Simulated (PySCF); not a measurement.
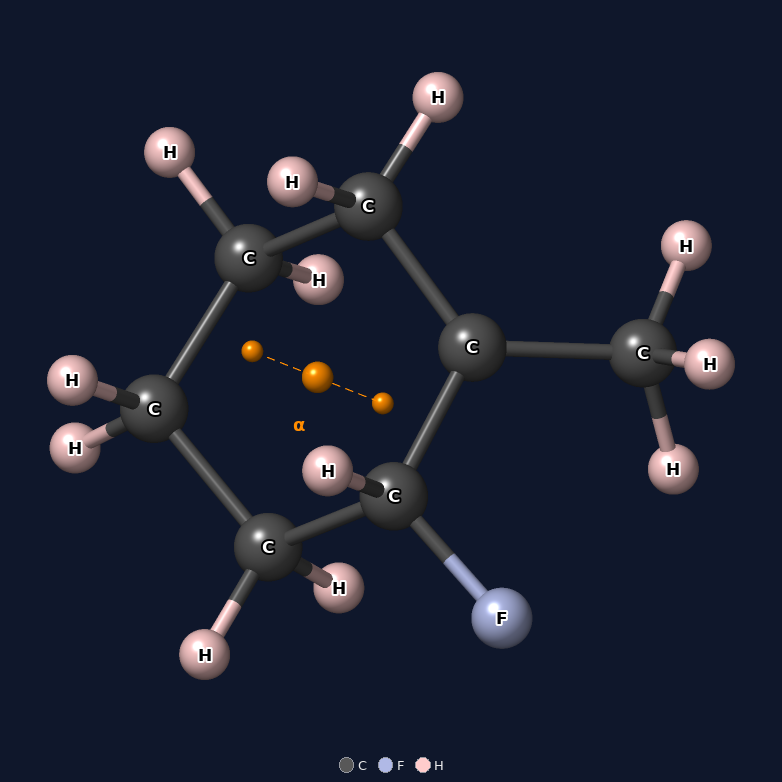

The small points mark where nucleus-independent chemical shifts (NICS) were computed: at the centre of each lettered ring and 1 Å above and below it. The species has charge +1 and is a spin singlet. The geometry was computed by an optimisation with PBE0-D3(BJ)/def2-SVP. No frequency run is at hand to confirm it as a minimum. Properties computed with GIAO PBE0/pcSseg-1 NMR shielding, non-relativistic, IEF-PCM dichloromethane (PySCF 2.14.0).

Give NICS(0), NICS(1) and the out-of-plane component NICS(1)zz for each ring (means of the two sides).

| ring | members | NICS(0) | NICS(1) | NICS(1)zz |
| --- | --- | --- | --- | --- |
| α | C6 | −6.4 | −4.5 | −1.1 |

Values in ppm.

What do the values say about the ring currents?

Answer. Ring α: weak, as in a non-aromatic ring. NICS is one index among several.

The PBE0/pcSseg-1 NMR shielding run behind this (20 atoms in its input) took 52 s (wall time) on one thread (processor not recorded).
